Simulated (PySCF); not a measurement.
# C$_{5}$H$_{11}$NSi$_{2}$: what the fields show

Input

```
{"job": {"kind": "nmr", "xc": "PBE0", "basis": "pcSseg-1"}, "charge": 0, "multiplicity": 1}
Si    -2.890919     0.975079    -0.375980
C     -2.012973    -0.345892     0.682976
C     -0.583096    -0.466743     0.292092
C     -0.073112    -1.227549    -0.794964
C      1.273211    -1.040637    -0.822262
N      1.641152    -0.197139     0.192761
Si     3.246548     0.413891     0.492293
C      0.491435     0.150096     0.861080
H     -4.297705     1.051081     0.028621
H     -2.806751     0.611748    -1.791025
H     -2.244789     2.271232    -0.163187
H     -2.082172    -0.079774     1.738903
H     -2.508737    -1.309666     0.555763
H     -0.650513    -1.842557    -1.457939
H      2.013035    -1.445215    -1.484955
H      3.508396     1.550333    -0.396004
H      4.167157    -0.688223     0.220456
H      3.265634     0.822310     1.894163
H      0.534395     0.806875     1.708016
```

Launched as:

```sh
OMP_NUM_THREADS=1 python probes_run.py task.json out
```

Geometry: GFN2-xTB.

The calculation used PBE0/pcSseg-1, SCF density, gas phase, non-relativistic in PySCF 2.14.0.

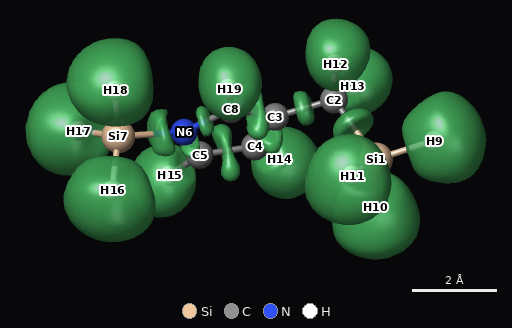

Figure 1. Isosurface of the ELF at 0.85 (green), seen from one side. Only the valence region is drawn (cores and ρ < 0.01 e/Å³ removed).

What do the ELF domains correspond to?

The ELF exceeds this value in four regions between bonded C–C atoms (shared pairs), two regions between bonded C–N atoms (shared pairs), one region between bonded C–Si atoms (shared pairs), one region between bonded N–Si atoms (shared pairs) and eleven regions around hydrogen nuclei. Along the contacts the grid gives the following. C–C (1.36 Å): the ELF peaks at about 0.95 between the atoms; localised, covalent bonding. C–N (1.37 Å): the ELF peaks at about 0.90 between the atoms (a covalent bond).

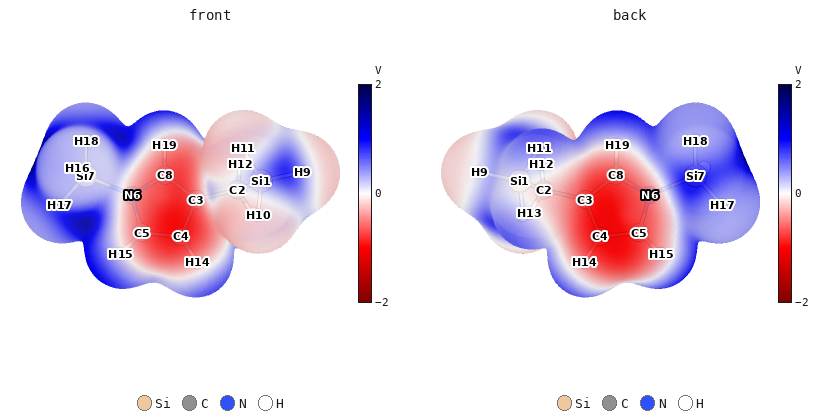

Figure 2. The molecular electrostatic potential painted on the density surface at 0.002 e/bohr³, seen from the front and from behind; red is negative and blue positive.

Describe the electrostatic potential map.

The most negative region (about −1.0 V) lies over the π face of C3, C4 and C5, the most positive (about +1.8 V) over Si7.

Cost: the PBE0/pcSseg-1 NMR shielding run behind this (19 atoms in its input) took 42 s on one thread of Arm Neoverse V2, with a peak memory of 0.82 GiB. The host was shared with other jobs, which can slow a run.
